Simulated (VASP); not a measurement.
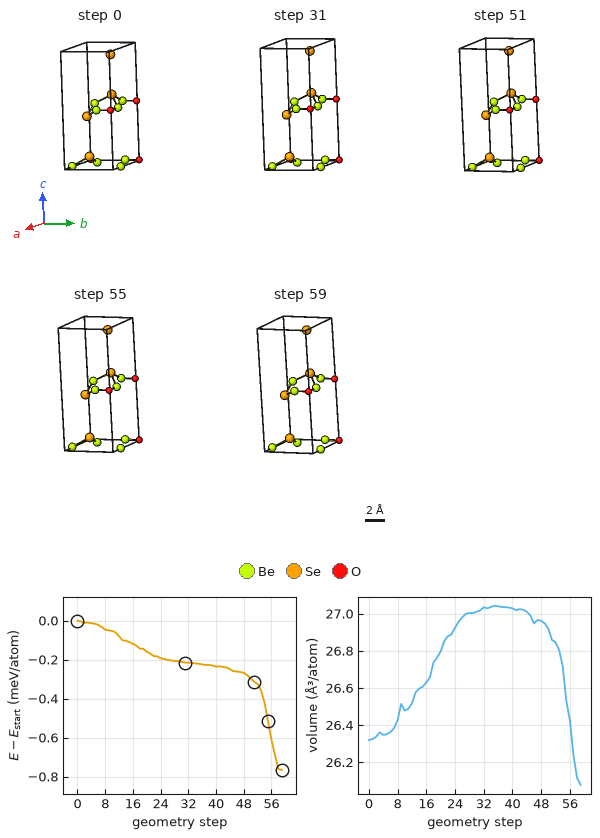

Frames of a relaxation of crystalline Be3Se2O (a generated structure, set up in P1), marked on the history of the run. A ball-and-stick model of the cell of the calculation, reduced to other axes, seen from a free direction. Lengths and directions refer to the drawn axes.

The run lets cell and atoms move.

These are results of VASP 6.6.1, Kohn-Sham DFT of a periodic cell, PBE, VASP PAW PBE potentials, recommended, not measurements.

The input:
```
SYSTEM = Be3Se2O
PREC = Accurate
ENCUT = 520
EDIFF = 1E-7
ISMEAR = 0
SIGMA = 0.03
LREAL = .False.
LASPH = .True.
NELM = 120
ALGO = Normal
ISIF = 3
LWAVE = .False.
LCHARG = .False.
GGA = PE
IBRION = 2
NSW = 60
EDIFFG = -0.005
POTIM = 0.3
```

Run as
```bash
cat potpaw_PBE.64/Be/POTCAR potpaw_PBE.64/Se/POTCAR potpaw_PBE.64/O/POTCAR > POTCAR
mpirun -np 8 vasp_std > vasp.out
```

### What happens along the run?

The relaxation stopped without meeting its thresholds, so the last structure isn't shown to be converged. The largest moves relative to the cell, 0.24 Å, are those of Se atoms. Largest moves by element: Se 0.24 Å, O 0.02 Å, Be 0.02 Å. The volume changes by −0.9 %, with a 5.307 → 5.303 Å (−0.1 %), b 5.306 → 5.300 Å (−0.1 %), c 13.018 → 13.490 Å (+3.6 %), α 91.9° → 95.6°, β 93.9° → 101.6°. Near-neighbour distances that change, for instance: Be–Se 2.170 → 2.165 Å. The space group stays P1 (No. 1). The energy falls by 0.8 meV per atom in 59 geometry steps. The largest force component goes from 0.0085 to 0.04 eV/Å. Pressure: 0.01 GPa at the start and −0.02 GPa at the end. From step 0 to 31: Se atoms move most (0.04 Å), volume +2.7 %, energy −0.2 meV per atom. From step 31 to 51: a Se atom moves most (0.06 Å), volume −0.6 %, energy −0.1 meV per atom. From step 51 to 55: a Se atom moves most (0.08 Å), volume −1.2 %, energy −0.2 meV per atom. From step 55 to 59: a Se atom moves most (0.07 Å), volume −1.7 %, energy −0.3 meV per atom.

Limits of the set-up: without a dispersion correction the spacing of layers or molecules that only dispersion holds together is unreliable.

Time and hardware: the PBE cell relaxation behind this (12 atoms in its input) lasted 18 min of wall time on 8 MPI ranks of AMD EPYC 9R45 (Zen 5). The host was shared with other jobs.
